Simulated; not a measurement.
**CH7NO3Ti: density, localisation and related maps**

Input file:

```
crystal:
  periodic: [false, false, false]
  atoms:
    - {symbol: C, position_ang: [1.171845, -1.558541, 0.403067]}
    - {symbol: N, position_ang: [0.678683, -0.527319, -0.472295]}
    - {symbol: O, position_ang: [-2.240753, 0.191886, -0.542010]}
    - {symbol: O, position_ang: [-0.188147, 2.209117, -1.099608]}
    - {symbol: O, position_ang: [-0.541599, 1.065578, 1.668963]}
    - {symbol: Ti, position_ang: [-0.601278, 0.779596, -0.104326]}
    - {symbol: H, position_ang: [0.945160, -2.578619, 0.037454]}
    - {symbol: H, position_ang: [0.706433, -1.454722, 1.395446]}
    - {symbol: H, position_ang: [2.266607, -1.499645, 0.551384]}
    - {symbol: H, position_ang: [1.153750, -0.501364, -1.372516]}
    - {symbol: H, position_ang: [-2.510213, -0.642720, -0.933264]}
    - {symbol: H, position_ang: [-0.747871, 2.735907, -1.676668]}
    - {symbol: H, position_ang: [-0.072119, 1.746047, 2.159174]}
basis:
  gaussian: {orbitals: def2-SVPD}
hamiltonian: {xc: pbe0}
output: {forces: true, orbitals: {seedname: orbitals}}
```

Launched as:

```sh
dft run input.yaml --threads 2 --pin off --max-ram 6090MiB --events-out events.jsonl --progress --plain --runs-dir runs
```

Geometry: PBE0-D4/def2-SVP.

The calculation used an electronic-structure code, isolated molecule in a Gaussian basis; Kohn-Sham density functional theory, functional PBE0.

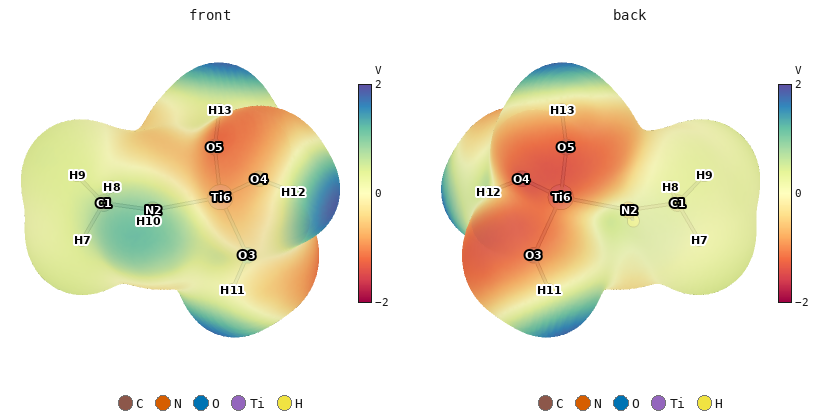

Figure 1. The electrostatic potential painted on the density surface at 0.001 e/bohr³, seen from the front and from behind; red is negative and blue positive.

### Which sites attract a positive test charge, and which a negative one?

A positive charge is drawn to the negative regions and a negative charge to the positive ones. The most negative region (about −1.4 V, or −32 kcal/mol for a unit charge) lies over O3 and O5, the most positive (about +1.8 V, or +42 kcal/mol for a unit charge) over H11, H12 and H13.

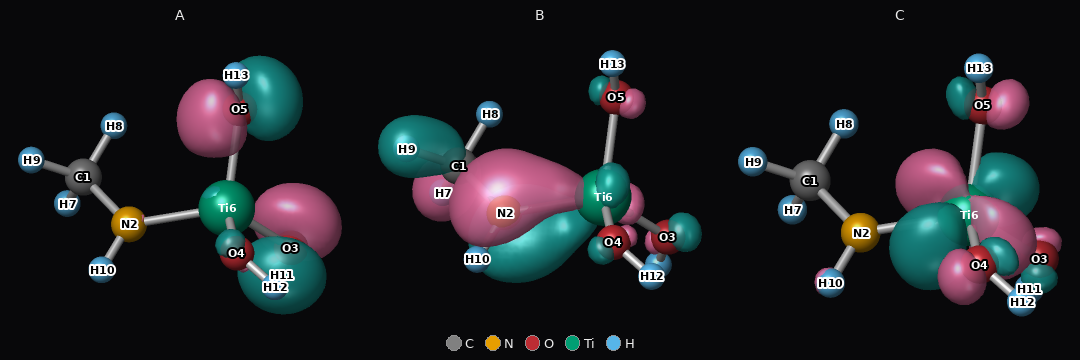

Figure 2. Three frontier orbitals at ±0.15 Å⁻³ᐟ² (teal and pink are the two phases), in no order.

### Order the three orbitals by energy and name them.

A is the HOMO−1 (−8.77 eV). It lies mainly on O3 (about 45 %), O5 (about 35 %) and Ti6 (about 10 %); largely a combination of lone pairs on O3 and O5. B is the HOMO (−6.89 eV). Its weight (Hirshfeld) is mainly on N2 (about 55 %), Ti6 (about 15 %) and C1 (about 10 %). C is the LUMO (−1.01 eV). It lies mainly on Ti6 (about 75 %) and O4 (about 5 %).

### What is the HOMO–LUMO gap?

5.88 eV between the orbital energies.

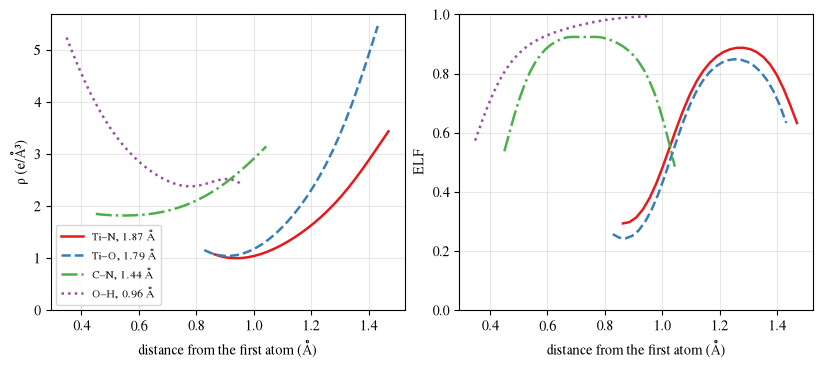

Figure 3. Electron density and electron localisation function along straight lines between neighbouring atoms. The curves leave out the atomic cores.

### What can be read from the curves?

Ti–N (1.87 Å): ρ at the midpoint is about 1 e/Å³; the ELF peaks at about 0.90 in the valence shell of N, 0.6 Å from its nucleus, and is about 0.35 at the midpoint.
Ti–O (1.79 Å): ρ is about 1 e/Å³ halfway; the ELF peaks at about 0.85 in the valence shell of O, 0.5 Å from its nucleus, and drops to about 0.25 between the two atoms.
C–N (1.44 Å): the density is about 1.9 e/Å³ at the midpoint; the ELF peaks at about 0.90 between the atoms; localised, covalent bonding.
O–H (0.96 Å): ρ is about 3.7 e/Å³ halfway; the ELF climbs to about 1 towards the hydrogen, as it does in any bond to H; a covalent bond by its length.

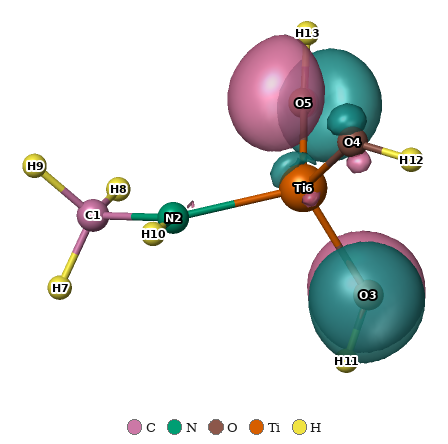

Figure 4. The HOMO−1 at ±0.15 Å⁻³ᐟ² (teal and pink are the two phases), seen at a tilt.

### What is the character of this orbital?

Its weight (Hirshfeld) is mainly on O3 (about 45 %), O5 (about 35 %) and Ti6 (about 10 %); largely a combination of lone pairs on O3 and O5. Its energy is −8.77 eV.

Run time: the run behind this (13 atoms in its input) took 12 s of wall time on 2 threads of Arm Neoverse V1. The host was shared, so the time is rough. The program was a development build.
